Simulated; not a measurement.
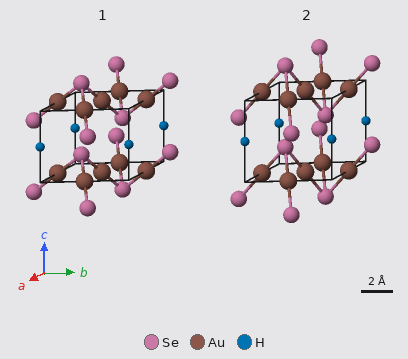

Two geometries of crystalline HAu3Se2 (a generated structure, set up in P-3m1), drawn at one scale. One is the start of a relaxation, the other its converged end. A ball-and-stick model of the cell of the calculation, seen slightly off an axis.

These are results of DFT, PAW plane waves, r2SCAN, not measurements. Settings: plane-wave cutoff 500 eV; k-point mesh 6 × 6 × 7; occupations fermi dirac; smearing width 0.1 eV; no spin polarisation; cell and atoms relaxed; at most 60 steps.

### Which one is relaxed?

Structure 2 is the relaxed one. The start is a swapped structure. The energy falls by 694 meV per atom in 6 accepted moves (7 points after the start). The largest force component goes from 11 to under 0.0001 eV/Å. Pressure: 30.70 GPa at the start and 0.02 GPa at the end. The SCF was repeated once at an unchanged geometry on a basis and grid sized afresh for the cell, which shifted the energy by 0.8 meV per atom at most. The largest moves relative to the cell, 0.29 Å, are those of Se atoms. H and Au stay in place. The drawn cell changes as follows: a = b 5.768 → 5.644 Å (−2.2 %), c 4.733 → 5.396 Å (+14.0 %); the volume changes by +9.1 %. Among the contacts that change: Au–Se 2.167 → 2.477 Å. Bond angles that change, for instance: Au–Se–Au 83.4° → 69.4°. The space group stays P-3m1 (No. 164).

The run behind this (6 atoms in its input) took 2.7 min of wall time on 2 threads (processor not recorded). Launch command: `dft run input.yaml --threads 2 --pin off --max-ram 3584MiB --backend cpu --events-out ev --progress --plain --runs-dir out`. The program was a development build.
